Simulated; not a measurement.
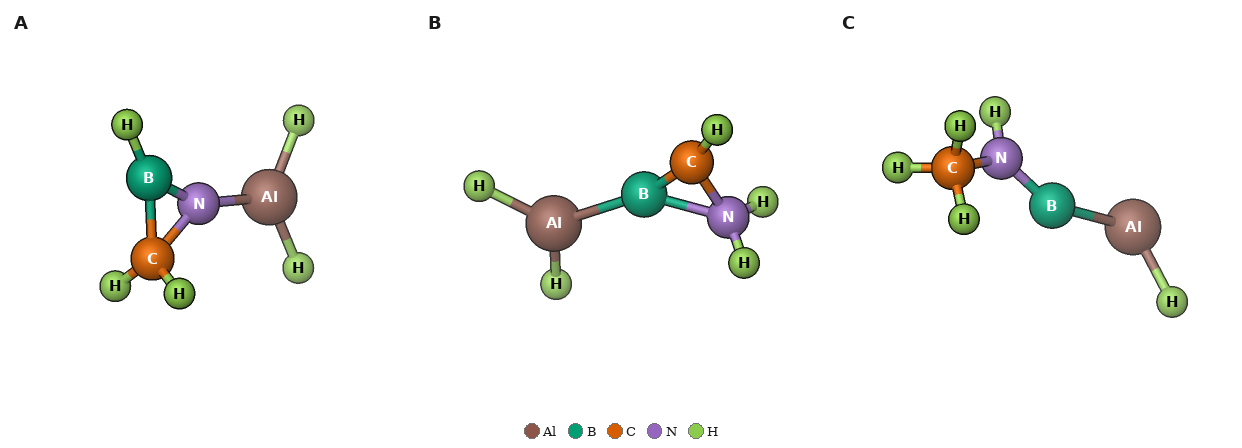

3 stationary structures of one formula. Geometries: PBE0-D4/def2-TZVP. Electronic energies: ωB97M-V/def2-TZVPP, without zero-point energy. No frequency run is at hand to confirm each as a minimum. Each is one conformer, not always the lowest.

Question: Rank them by energy, lowest first.

Answer: A is lowest; C lies 196.9 kJ/mol above it, B lies 220.1 kJ/mol above it.

Cost: 3 timed runs behind this (wB97M-V/def2-TZVPP; inputs of 9 atoms) took 12 to 13 s of wall time each, on 2 threads of Intel Xeon Platinum 8259CL. The hosts were shared, so the times are rough. The program was a development build.
